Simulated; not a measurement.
# 3-layer 1T-MnSSe (AA) in a perpendicular field, part 2 of 5

Aim: how the 3-layer 1T-MnSSe (AA) screens a field along its normal, and what the field does to its bands. A positive field points along +c.

Plane-wave DFT, PBE+U-D3(BJ), built-in PAW (the session's first sound run).

So far. Step 2 (Relaxing the slab): The lattice constant a goes from 3.408 to 3.486 Å.

### 3. Single point, field 0

A sawtooth potential applies the field, turning back in the middle of the vacuum. With the dipole correction the typed value is the field outside the slab. The induced dipole is small, so the SCF threshold is tight.

The cell differs from the one that the last finished run ended in (c 59.578 → 31.506 Å).

File input.yaml:

```yaml
crystal:
  lattice:
    - [3.4855086594, 0.0, 0.0]
    - [-1.7427543297, 3.0185390441, 0.0]
    - [0.0, 0.0, 31.5057120292]
  atoms:
    - { symbol: Se, position: [0.6666666667, 0.3333333333, 0.2856624853], spin: -0.22 }
    - { symbol: Mn, position: [0.0, 0.0, 0.3326553151], spin: 3.29 }
    - { symbol: S, position: [0.3333333333, 0.6666666667, 0.3724144153], spin: -0.16 }
    - { symbol: Se, position: [0.6666666667, 0.3333333333, 0.4569325145], spin: -0.24 }
    - { symbol: Mn, position: [0.0, 0.0, 0.5035751359], spin: 3.29 }
    - { symbol: S, position: [0.3333333333, 0.6666666667, 0.5432374387], spin: -0.16 }
    - { symbol: Se, position: [0.6666666667, 0.3333333333, 0.6280890097], spin: -0.24 }
    - { symbol: Mn, position: [0.0, 0.0, 0.6745788911], spin: 3.26 }
    - { symbol: S, position: [0.3333333333, 0.6666666667, 0.7143375147], spin: -0.15 }
magnetization:
  spin_polarized: true
kpoints:
  mp_grid: { grid: [18, 18, 1] }
  band_path:
    path: [[0, 0, 0], [0.5, 0, 0], [0.33333333, 0.33333333, 0], [0, 0, 0]]
    npoints: 16
hamiltonian:
  xc: pbe
  dispersion: d3bj
  hubbard: { sites: [{ species: Mn, l: d, u_eff: 2.0 }] }
scf:
  occupations: { method: fermi_dirac, width: 0.02585 }
  convergence: { dr2_threshold: 1.0e-10 }
efield:
  axis: 3
  dipole_correction: true
  ramp_position: 0.97
  ramp_width: 0.06
  amplitude: 0
output:
  dos: { projected: true, e_range: [-6, 5] }
  bader: true
  write_potential: true
  write_density: true
  volumetric_format: npy
  elf: true
```

Launch:

```console
$ dft run input.yaml --threads 4 --pin off --max-ram 12288MiB --backend cpu --events-out ev --progress --plain --runs-dir out
```

Numbers of over 12 decimals in the logs are rounded to 6 here.

What it wrote:

```text
[...]
Crystal: 9 atoms, lattice volume = 331.476 Å³
Basis set: ecut = 420 eV, 6435 PW (Γ)
Bands: 74, of which v1, the nominal top of the filled ones, is band 56 counted from 1 (55 counted from 0)
Symmetry: 6 space group operations
k-points: 37 of 324 (time reversal used)
[...]
Starting moments: Σ|m| = 11.01 μB on 9 of 9 sites
[...]
SCF iter   1: F=—  HF=-30812.207045 eV  |F-HF|=—  |Δ(HF+E_count)|=         —  Δρ=2.12e-2 (↑2.12e-2 ↓2.09e-2)  dr2=3.84e0  dr2_m=1.03e0  M=9.220 μB ∫|m|=11.805 μB  β_m=1.00  ethr=3.10e-3  p=-0.000 e·Å  D=-7.63e-8 V/Å  ΔV_dip=0.00 eV  dr2_dipole=1.13e0  V_vac-E_F(+/−)=6.60/6.60 eV  ⟨swp⟩=9.5  Hψ=25045  notcnv=0  defer=21
efield: sawtooth ramp at fractional position 0.9700 (set: `efield.ramp_position`, or a place that a band, a saddle search or an elastic batch's reference lends), width 0.0600; the density the first Hamiltonian is built on has a dipole p = -0.000 e·Å; the dipole correction subtracts the counter field D = -7.63e-8 V/Å, which shifts the + side's vacuum level by +0.00 eV against the − side's; the planar-averaged density in the ramp window peaks in size at 1.5e-5 e/Å³
[...]
SCF iter   2: F=—  HF=-30812.638606 eV  |F-HF|=—  |Δ(HF+E_count)|=   4.32e-1  Δρ=8.88e-3 (↑7.76e-3 ↓8.88e-3)  dr2=2.03e0  dr2_m=1.81e-2  M=9.068 μB ∫|m|=12.355 μB  β_m=1.00  ethr=3.10e-3  p=-0.000 e·Å  D=-1.42e-7 V/Å  ΔV_dip=0.00 eV  dr2_dipole=6.07e-1  V_vac-E_F(+/−)=6.53/6.53 eV  ⟨swp⟩=2.0  Hψ=6945  notcnv=0  defer=733  κ⁻¹=1.0e0(r=1)
[...]
SCF iter   7: F=—  HF=-30813.440734 eV  |F-HF|=—  |Δ(HF+E_count)|=   9.24e-2  Δρ=4.29e-3 (↑4.29e-3 ↓1.95e-3)  dr2=9.34e-1  dr2_m=6.02e-3  M=9.028 μB ∫|m|=12.546 μB  β_m=1.20  ethr=1.15e-4  p=-0.008 e·Å  D=-4.17e-3 V/Å  ΔV_dip=0.13 eV  dr2_dipole=3.26e-2  V_vac-E_F(+/−)=5.67/5.54 eV  ⟨swp⟩=3.6  Hψ=7346  notcnv=0  defer=763  κ⁻¹=1.0e0(r=1)
density mixer auto → broyden: no gap read (density of states about μ 0.65 of a free-electron gas's, 76 screened modes)
SCF iter   8: F=—  HF=-30813.388537 eV  |F-HF|=—  |Δ(HF+E_count)|=   5.22e-2  Δρ=1.59e-3 (↑1.59e-3 ↓1.00e-3)  dr2=1.43e-1  dr2_m=7.53e-4  M=9.020 μB ∫|m|=12.550 μB  β_m=1.20  ethr=1.15e-4  p=-0.034 e·Å  D=-1.85e-2 V/Å  ΔV_dip=0.58 eV  dr2_dipole=8.85e-3  V_vac-E_F(+/−)=6.02/5.43 eV  ⟨swp⟩=2.9  Hψ=7441  notcnv=0  defer=737  κ⁻¹=3.5e-2(r=2)
[...]
SCF iter  34: F=-30813.424220 eV  HF=-30813.424220 eV  |F-HF|=7.28e-12  |Δ(HF+E_count)|=  3.64e-11  Δρ=2.92e-8 (↑2.92e-8 ↓1.64e-8)  dr2=1.49e-11  dr2_m=7.11e-13  M=9.019 μB ∫|m|=12.368 μB  ethr=1.00e-12  p=-0.037 e·Å  D=-2.04e-2 V/Å  ΔV_dip=0.64 eV  dr2_dipole=3.61e-12  V_vac-E_F(+/−)=5.82/5.18 eV  ⟨swp⟩=1.1  Hψ=10688  notcnv=0
[...]
SCF 1 converged in 34 iterations: F = -30813.424220 eV  dr2 = 1.49e-11
[...]
this state was not tested for a lower state beside it, because the mixer in use, unlike msr1, does not test its closes by its own steps (another_mixer; see scf.mixing.algorithm and scf.lower_state_search)
NSCF: frozen V_eff on 49 k-points
efield: sawtooth ramp at fractional position 0.9700 (kept from the solve that this one continues, or follows in the run), width 0.0600; the density the first Hamiltonian is built on has a dipole p = -0.037 e·Å; the dipole correction subtracts the counter field D = -2.04e-2 V/Å, which shifts the + side's vacuum level by +0.64 eV against the − side's; the planar-averaged density in the ramp window peaks in size at 1.5e-5 e/Å³
SCF converged after 34 iterations
[...]
Magnetization: 9.0187 μB (60.0094 up, 50.9906 down)
Absolute magnetization: 12.3241 μB (∫|ρ↑−ρ↓|, with the PAW one-centre terms)
[...]
Per-site moments (μB) at R_I (Å): [(-0.216872, 1.030556), (3.287946, 0.977781), (-0.158340, 0.977781), (-0.244625, 1.027866), (3.289119, 0.977117), (-0.157397, 0.977117), (-0.239028, 1.026696), (3.258114, 0.977778), (-0.155879, 0.977778)]
Free energy (F): -30813.424220 eV
[...]
Internal energy: -30813.417452 eV  (E = F + TS)
E sigma→0 (E₀):  -30813.420836 eV
Entropy (-TS):   -0.006768 eV (-0.752 meV/atom)
Fermi energy:    2.230090 eV
Dipole field:    D = -0.020451 V/Å  (p = -0.037463 e·Å, saw-weighted, corrected)
Work function:   Φ+ = 5.8246 eV   Φ− = 5.1802 eV
Levels:          The Fermi level and band energies are counted from a zero that moves with the ramp; work functions are not
[...]
--- Band table (eV; the first three rows and the last of 74) ---
  k-point 0 ↑: bands = [... 52 lower, 1.6809, 2.1269, 2.1269, 2.2606, 2.2606, 2.3937, 2.3937, 2.6244, ... 14 higher]
  k-point 1 ↑: bands = [... 52 lower, 1.5506, 2.0064, 2.0801, 2.1615, 2.2218, 2.2336, 2.3583, 2.6860, ... 14 higher]
  k-point 2 ↑: bands = [... 52 lower, 1.2764, 1.5381, 1.8005, 1.9421, 2.1016, 2.1861, 2.2468, 2.5671, ... 14 higher]
  k-point 36 ↓: bands = [... 52 lower, 3.8186, 3.8781, 3.9588, 4.0379, 4.0630, 4.0784, 4.1443, 4.2603, ... 14 higher]
Occupation matrices written to <dir>
--- Bader charges: 9 sites ---
  site symbol  charge [e]  shift [e]    m [muB]
     0     Se     -0.4951     0.0012    -0.2964
     1     Mn      1.1517     0.0017     3.4947
     2      S     -0.6973     0.0005    -0.1613
     3     Se     -0.4388     0.0011    -0.3299
     4     Mn      1.1401     0.0017     3.4959
     5      S     -0.7003     0.0005    -0.1593
     6     Se     -0.4388     0.0011    -0.3245
     7     Mn      1.1485     0.0017     3.4632
     8      S     -0.6699     0.0005    -0.1638
  estimated error of the sums over rays = 7.0e-4 e
```

It took 3.7 min on 4 threads of Arm Neoverse V1, shared host; peak memory 2.4 GiB; 15 min of CPU time.

This step gave:

| Quantity | Value |
| --- | --- |
| energy at zero smearing | -30813.4208 eV |
| total moment | 9.019 μB |
| work function, upper face | 5.825 eV |
| work function, lower face | 5.180 eV |
| dipole along the normal | -0.03746 e·Å |
| step between the vacuum levels | 0.6443 eV |

Running mean over a fixed 2.8 Å (it still follows the layers) of the planar mean; the ramp of the sawtooth is left out. The electron's electrostatic potential energy less the Fermi level by z:

```tsv
z (Å)	electron's electrostatic potential energy less the Fermi level (eV)
4	5.18
6	5.13
8	1.08
10	-6.47
12	-2.99
14	-1.51
16	-7.07
18	-1.23
20	-4.20
22	-6.09
24	3.36
26	5.82
28	5.82
```

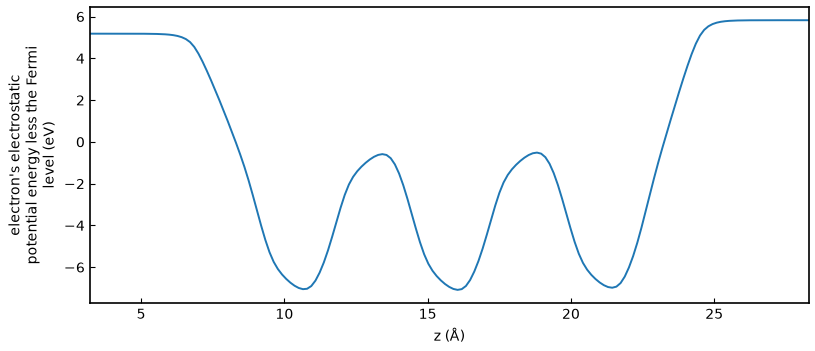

Electron's electrostatic potential energy less the Fermi level, plotted against z.

The density of states has structure finer than the step of the table below, so its rows give means over 0.5 eV, whole bins alone (the curve runs from -6 to 1.99 eV). Peaks (eV: height): total -4.46: 23.4, -4.15: 14.4, -3.88: 15.0, -2.80: 15.4, 1.20: 14.0, 1.36: 14.2, 1.77: 15.6; up -5.09: 9.52, -4.95: 8.80, -4.46: 15.6, -4.32: 10.4, -3.88: 12.2, -3.33: 10.9, -3.19: 9.40; down -4.46: 7.84, -4.15: 6.62, -2.83: 11.4, -2.77: 12.3, -2.69: 11.0, -2.50: 8.18, 1.77: 15.4.

Table of density of states by energy, zero at the Fermi level; means over each step; values in states/eV a cell:

```tsv
energy (eV)	total	up	down
-5.5	5.04	3.73	1.30
-5.0	9.44	5.95	3.49
-4.5	11.5	8.24	3.22
-4.0	10.6	7.72	2.91
-3.5	7.37	4.53	2.84
-3.0	11.8	5.64	6.19
-2.5	8.15	3.24	4.90
-2.0	7.90	3.36	4.53
-1.5	7.25	3.76	3.49
-1.0	4.40	2.45	1.95
-0.5	2.63	1.63	1.00
0.0	2.65	2.34	0.307
0.5	3.12	3.12	0
1.0	7.47	4.32	3.14
1.5	9.23	3.16	6.07
```

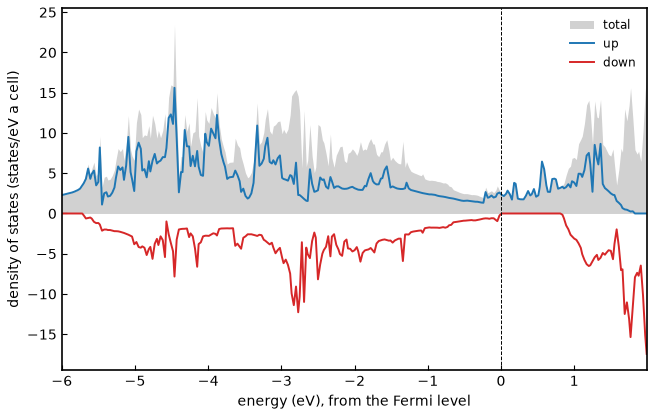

Density of states, plotted against energy. Down spins are drawn negative.

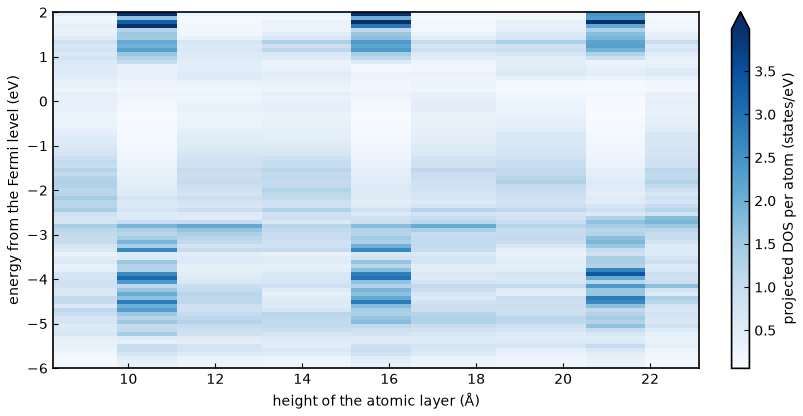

Projected DOS per atom over height of the atomic layer and energy from the Fermi level. Layers: Se Mn S Se Mn S Se Mn S from below.

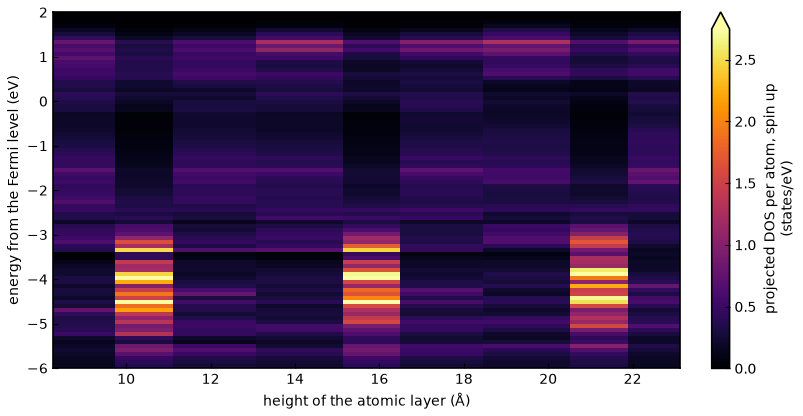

Projected DOS per atom, spin up over height of the atomic layer and energy from the Fermi level. Layers: Se Mn S Se Mn S Se Mn S from below.

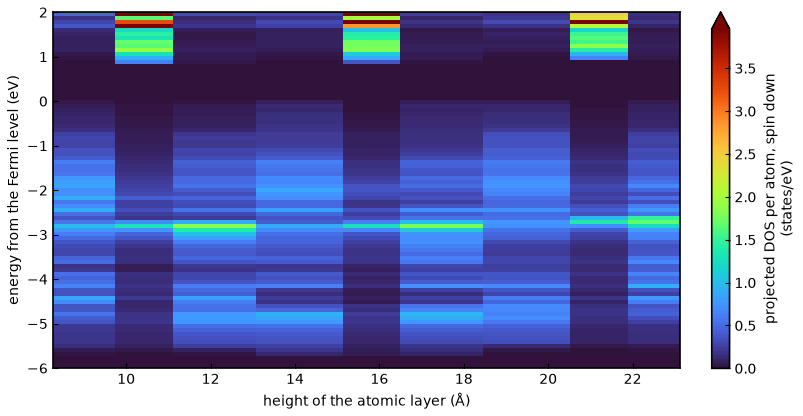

Projected DOS per atom, spin down over height of the atomic layer and energy from the Fermi level. Layers: Se Mn S Se Mn S Se Mn S from below.

Deep bands are left out, so band numbers here count from the lowest band kept and differ from the log's. Electronic bands along the path, in eV, zero at the Fermi level; # counts the bands kept:

```tsv
point	up #24	up #25	up #26	up #27	down #14	down #16	down #17	down #18
Γ	0.03	0.16	0.16	0.39	-0.08	-0.07	0.01	0.01
M	-1.85	-1.83	-1.67	-1.31	-1.98	-1.81	-1.71	-1.48
K	-2.38	-2.22	-2.10	-1.89	-2.62	-2.23	-2.11	-1.93
Γ	0.03	0.16	0.16	0.39	-0.08	-0.07	0.01	0.01
```

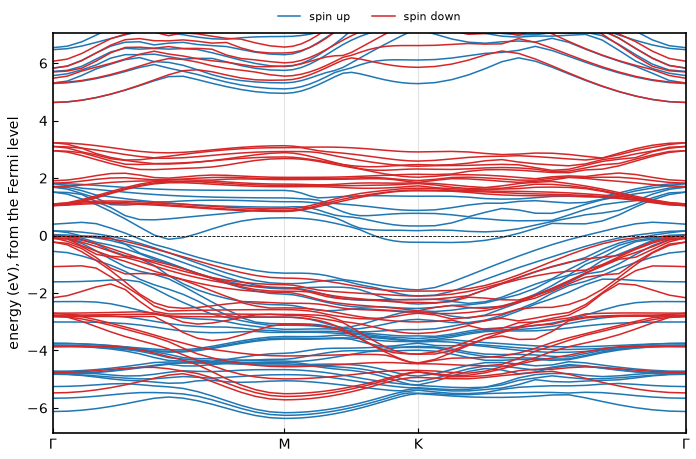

Electronic bands along the path; the two colours are the two spins.

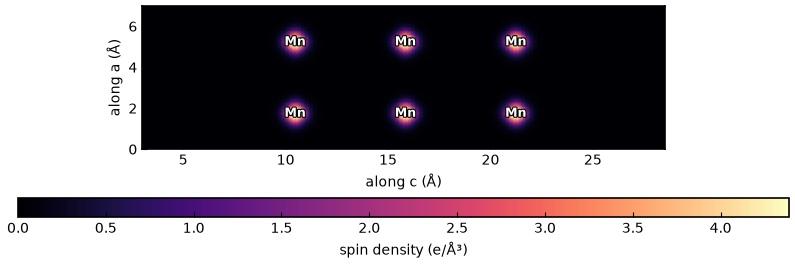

Spin density in the ca plane at fractional y = 0.000, with atoms of Mn within 0.2 Å of it. The map starts off the cell's origin, so that atoms lie inside it. The far vacuum is left out of the map.

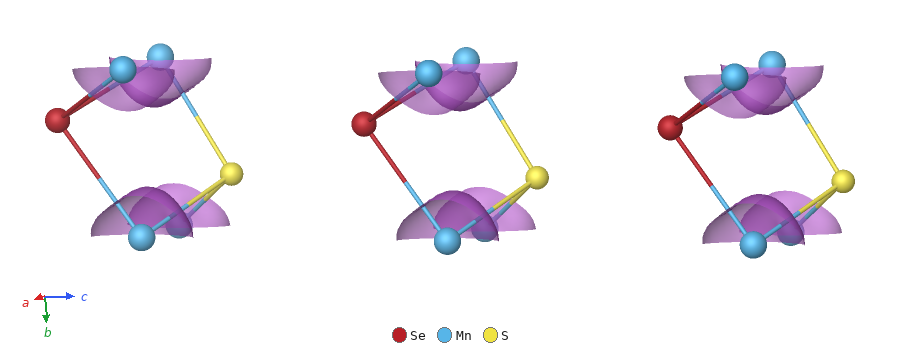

Surface of spin density = 0.26 e/Å³, which holds about 70 % of the integral of its size.

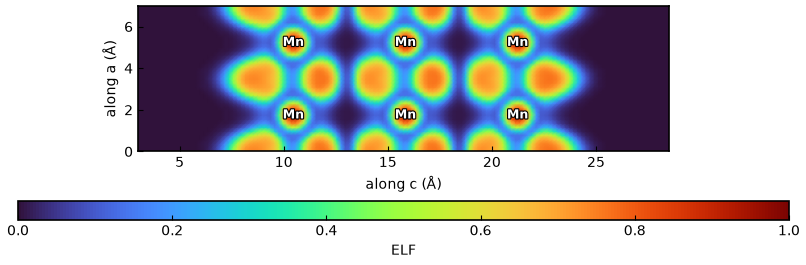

ELF in the ca plane at fractional y = 0.000, with atoms of Mn within 0.2 Å of it. It is the smooth field of the valence electrons, not physical close to the nuclei. The map starts off the cell's origin, so that atoms lie inside it. The far vacuum is left out of the map.

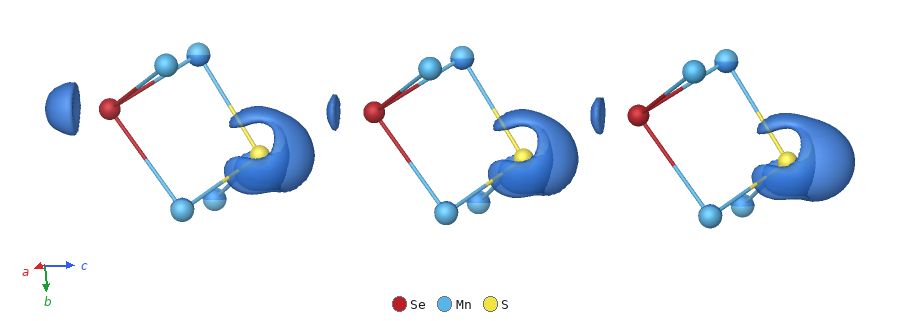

Surface of ELF = 0.85.

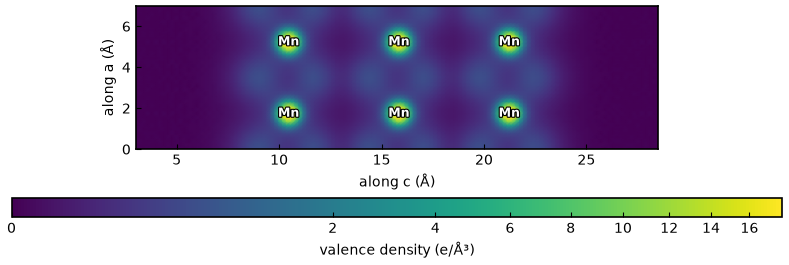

Valence density in the ca plane at fractional y = 0.000, with atoms of Mn within 0.2 Å of it. It is the smooth field of the valence electrons, not physical close to the nuclei. The map starts off the cell's origin, so that atoms lie inside it. The colour scale is stretched toward low values. The far vacuum is left out of the map.

The work function of the upper face is 5.82 eV.

### 4. Single point, field 0.03 V/Å

Edit input.yaml of step 3 so:

```diff
@@ -34,6 +34,4 @@
   ramp_width: 0.06
-  amplitude: 0
+  amplitude: 0.03
 output:
-  dos: { projected: true, e_range: [-6, 5] }
-  bader: true
   write_potential: true
@@ -41,2 +39 @@
   volumetric_format: npy
-  elf: true
```

What it wrote:

```text
[...]
Crystal: 9 atoms, lattice volume = 331.476 Å³
Basis set: ecut = 420 eV, 6435 PW (Γ)
Bands: 74, of which v1, the nominal top of the filled ones, is band 56 counted from 1 (55 counted from 0)
Symmetry: 6 space group operations
k-points: 37 of 324 (time reversal used)
[...]
Starting moments: Σ|m| = 11.01 μB on 9 of 9 sites
[...]
k-point 1 ↑: bands = [... 52 lower, 1.5495, 2.0046, 2.0786, 2.1604, 2.2201, 2.2337, 2.3585, 2.6850, ... 14 higher]
  k-point 2 ↑: bands = [... 52 lower, 1.2751, 1.5359, 1.8016, 1.9406, 2.1000, 2.1848, 2.2468, 2.5662, ... 14 higher]
  k-point 36 ↓: bands = [... 52 lower, 3.8171, 3.8781, 3.9577, 4.0363, 4.0618, 4.0770, 4.1433, 4.2576, ... 14 higher]
Occupation matrices written to <dir>
[key lines of the parts left out:]
SCF converged after 32 iterations
Magnetization: 9.0188 μB (60.0094 up, 50.9906 down)
Free energy (F): -30813.423505 eV
Fermi energy:    2.228823 eV
Dipole field:    D = -0.005577 V/Å  (p = -0.010217 e·Å, saw-weighted, corrected)
```

The job ended after 3 min (4 threads; peak memory 2.4 GiB; 12 min of CPU time).

The dipole is -0.0102 e·Å, 0.0272 e·Å from its value without field.

### 5. Single point, field -0.03 V/Å

Edit input.yaml of step 4 so:

```diff
@@ -34,3 +34,3 @@
   ramp_width: 0.06
-  amplitude: 0.03
+  amplitude: -0.03
 output:
```

What it wrote:

```text
[...]
Crystal: 9 atoms, lattice volume = 331.476 Å³
Basis set: ecut = 420 eV, 6435 PW (Γ)
Bands: 74, of which v1, the nominal top of the filled ones, is band 56 counted from 1 (55 counted from 0)
Symmetry: 6 space group operations
k-points: 37 of 324 (time reversal used)
[...]
Starting moments: Σ|m| = 11.01 μB on 9 of 9 sites
[...]
k-point 1 ↑: bands = [... 52 lower, 1.5515, 2.0081, 2.0816, 2.1625, 2.2235, 2.2335, 2.3581, 2.6870, ... 14 higher]
  k-point 2 ↑: bands = [... 52 lower, 1.2777, 1.5402, 1.7994, 1.9436, 2.1032, 2.1873, 2.2467, 2.5681, ... 14 higher]
  k-point 36 ↓: bands = [... 52 lower, 3.8200, 3.8781, 3.9599, 4.0394, 4.0643, 4.0797, 4.1453, 4.2630, ... 14 higher]
Occupation matrices written to <dir>
[key lines of the parts left out:]
SCF converged after 31 iterations
Magnetization: 9.0186 μB (60.0093 up, 50.9907 down)
Free energy (F): -30813.425752 eV
Fermi energy:    2.231301 eV
Dipole field:    D = -0.035323 V/Å  (p = -0.064706 e·Å, saw-weighted, corrected)
```

Wall time 3 min (4 threads); peak memory 2.4 GiB; 12 min of CPU time.

The dipole is -0.0647 e·Å, -0.0272 e·Å from its value without field.

### 6. Single point, field 0.15 V/Å

Edit input.yaml of step 5 so:

```diff
@@ -32,5 +32,5 @@
   dipole_correction: true
-  ramp_position: 0.97
-  ramp_width: 0.06
-  amplitude: -0.03
+  ramp_position: 0.9603
+  ramp_width: 0.0746
+  amplitude: 0.15
 output:
```

What it wrote:

```text
[...]
Crystal: 9 atoms, lattice volume = 331.476 Å³
Basis set: ecut = 420 eV, 6435 PW (Γ)
Bands: 74, of which v1, the nominal top of the filled ones, is band 56 counted from 1 (55 counted from 0)
Symmetry: 6 space group operations
k-points: 37 of 324 (time reversal used)
[...]
Starting moments: Σ|m| = 11.01 μB on 9 of 9 sites
[...]
k-point 1 ↑: bands = [... 52 lower, 1.5522, 2.0040, 2.0790, 2.1627, 2.2199, 2.2407, 2.3659, 2.6876, ... 14 higher]
  k-point 2 ↑: bands = [... 52 lower, 1.2766, 1.5339, 1.8126, 1.9412, 2.1001, 2.1865, 2.2537, 2.5690, ... 14 higher]
  k-point 36 ↓: bands = [... 52 lower, 3.8183, 3.8847, 3.9597, 4.0363, 4.0642, 4.0783, 4.1461, 4.2536, ... 14 higher]
Occupation matrices written to <dir>
[key lines of the parts left out:]
SCF converged after 36 iterations
Magnetization: 9.0193 μB (60.0097 up, 50.9903 down)
Free energy (F): -30813.428819 eV
Fermi energy:    2.230440 eV
Dipole field:    D = 0.053932 V/Å  (p = 0.098796 e·Å, saw-weighted, corrected)
```

Run time: 3.3 min. Hardware: 4 threads; peak memory 2.4 GiB.

The dipole is 0.0988 e·Å, 0.136 e·Å from its value without field.

(Part 2 of 5 ends here.)

[Logs are printed without paths, hosts, clocks, repeated set-up lines and the standing remarks that a program may print on its own settings, such as how far it seeks lower states.]

[Hosts, paths, dates, database ids (printed as entryN), source tags and the programs' standing remarks are cut or masked in the printed files.]

[Maps of the electrostatic potential energy from the program leave out the sawtooth potential of an applied field or a dipole correction, so their vacuum need not be flat; planar profiles and work functions include it.]
